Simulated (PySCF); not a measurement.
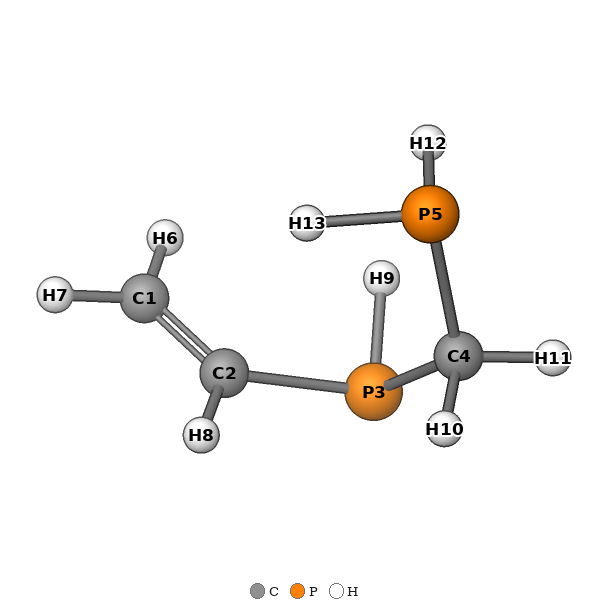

The geometry was computed by an optimisation with GFN2-xTB. No frequency run is at hand to confirm it as a minimum. Properties computed with B3LYP/pcJ-1 indirect spin-spin coupling, non-relativistic, gas phase (PySCF 2.14.0). Isotopes: 13C, 1H, 31P.

Give the spin–spin coupling constants of these pairs, with the number of bonds between them: C2/P3, P3/C4, P3/H9, C4/P5, P5/H13, P3/H10, P5/H11, P3/H13, P3/H6, P3/H7, P3/H12, P5/H9.

| pair | bonds apart | J (Hz) |
| --- | --- | --- |
| C2, P3 | 1 | −29.2 |
| P3, C4 | 1 | −34.1 |
| P3, H9 | 1 | 197.1 |
| C4, P5 | 1 | −29.7 |
| P5, H13 | 1 | 194.7 |
| P3, H10 | 2 | 12.7 |
| P5, H11 | 2 | 16.5 |
| P3, H13 | 3 | 3.3 |
| P3, H6 | 3 | 7.7 |
| P3, H7 | 3 | 12.8 |
| P3, H12 | 3 | 6.3 |
| P5, H9 | 3 | 5.8 |

The geometry is semi-empirical. Around P such bond lengths and angles can be off by a tenth of an ångström or more and by several degrees, and values that hang on the shape move with them.

Time and hardware: the B3LYP/pcJ-1 indirect spin-spin coupling run behind this (13 atoms in its input) took 2.8 min of wall time on one thread of Intel Xeon at 2.5 GHz, with a peak memory of 0.92 GiB. The host was shared with other jobs.
